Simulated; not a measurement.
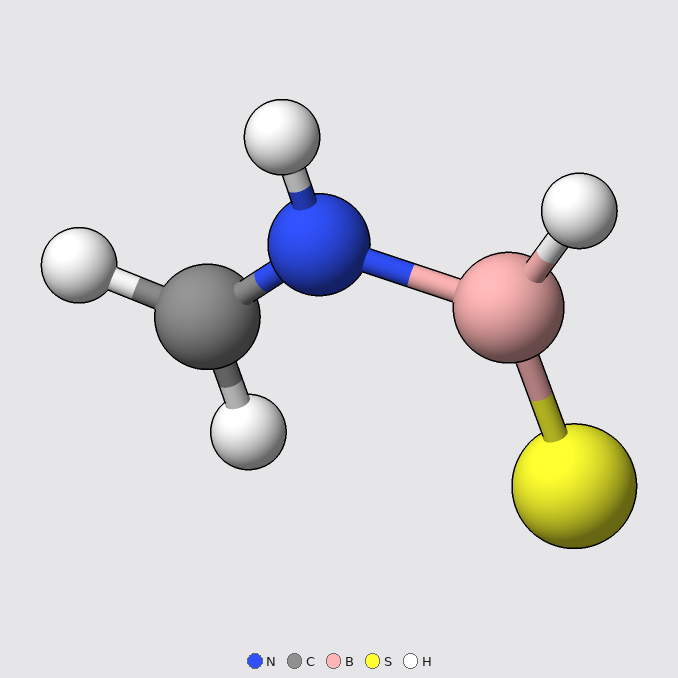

Rendered structure (ball-and-stick style).

Computed geometry: PBE0-D4/def2-TZVP optimisation. No frequency run is at hand to confirm it as a minimum.

Identify the structure.

It has 8 atoms: 1 carbon, 4 hydrogen, 1 boron, 1 nitrogen and 1 sulfur (CH4BNS). This geometry has Cs symmetry. All atoms lie on one plane. Coordination: 1 N trigonal planar; 1 C trigonal planar; 1 B trigonal planar.

The parts below concern this one geometry. Atoms keep their numbers from picture to picture.

### Geometry

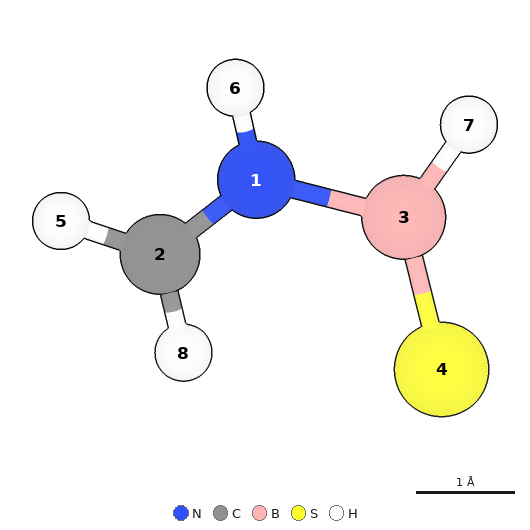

No frequency run is at hand to confirm it as a minimum.

Give these bond angles: C2–N1–B3, C2–N1–H6, B3–N1–H6, N1–C2–H5, N1–C2–H8, H5–C2–H8, N1–B3–S4, N1–B3–H7, S4–B3–H7.

```json
{"angle": "C2–N1–B3", "degrees": "125.6"}
{"angle": "C2–N1–H6", "degrees": "116.7"}
{"angle": "B3–N1–H6", "degrees": "117.7"}
{"angle": "N1–C2–H5", "degrees": "121.1"}
{"angle": "N1–C2–H8", "degrees": "116.1"}
{"angle": "H5–C2–H8", "degrees": "122.8"}
{"angle": "N1–B3–S4", "degrees": "118.9"}
{"angle": "N1–B3–H7", "degrees": "108.5"}
{"angle": "S4–B3–H7", "degrees": "132.7"}
```

### Electronic properties

No frequency run is at hand to confirm it as a minimum. Level of theory: RKS PBE0-D4/def2-TZVPP.

Estimate the HOMO–LUMO gap.

Answer. 2.70 eV.

What is the HOMO energy (Kohn–Sham orbital)?

Answer. −5.71 eV.

Estimate the dispersion correction.

Answer. −12.4 kJ/mol.

### Dipole moment

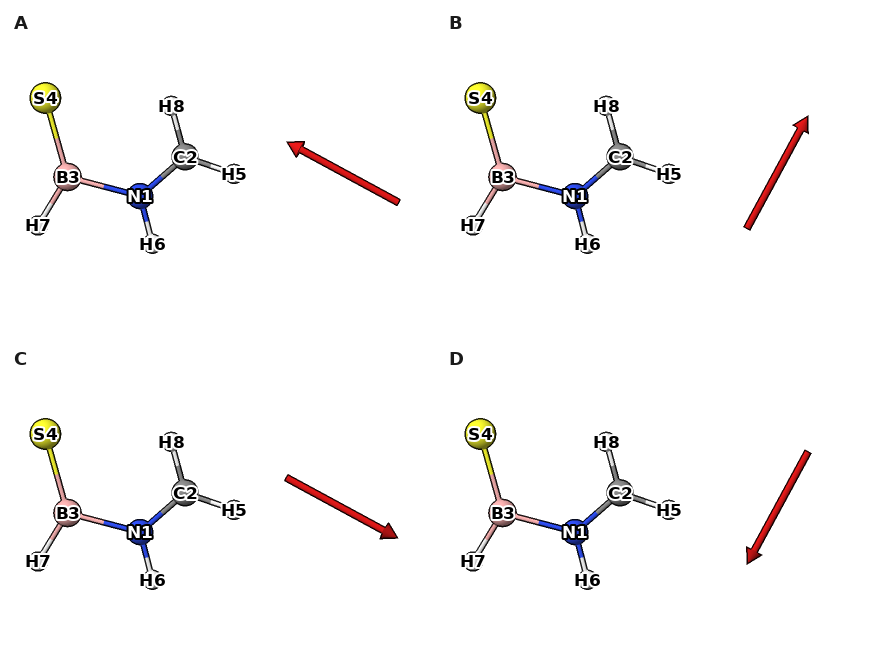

The same molecule four times, each with an arrow. No frequency run is at hand to confirm it as a minimum. Level of theory: RKS PBE0-D4/def2-TZVP.

Which arrow points along the dipole moment, from the negative to the positive end?

Answer. C. The dipole moment is 7.62 D; it points from the side of S4 to the side of H5 (the outermost atoms at the two ends).

### Charges

The questions are on Mulliken charges. No frequency run is at hand to confirm it as a minimum. Level of theory: RKS PBE0-D4/def2-TZVP.

Which atom carries the highest charge (most positive or least negative)?

Answer. H6 (0.25 e).

And the lowest?

Answer. S4 (−0.40 e).

Give the Mulliken charges atom by atom.

```csv
atom,value (e)
N1,−0.13
C2,0.00
B3,−0.05
S4,−0.40
H5,0.17
H6,0.25
H7,0.00
H8,0.17
```

Mulliken values depend strongly on the basis set and can even reverse the polarity of a bond.

Wall times with 8 atoms in the input: PBE0-D4/def2-TZVPP, 3.3 s; PBE0-D4/def2-TZVP, 29 s. They ran on 2 threads of Arm Neoverse V1. Launch command: `dft run in.yaml --threads 2 --pin off --events-out ev --progress --plain --max-ram 4352MiB`. This isn't a like-for-like benchmark. The hosts were shared, and the program was a development build.
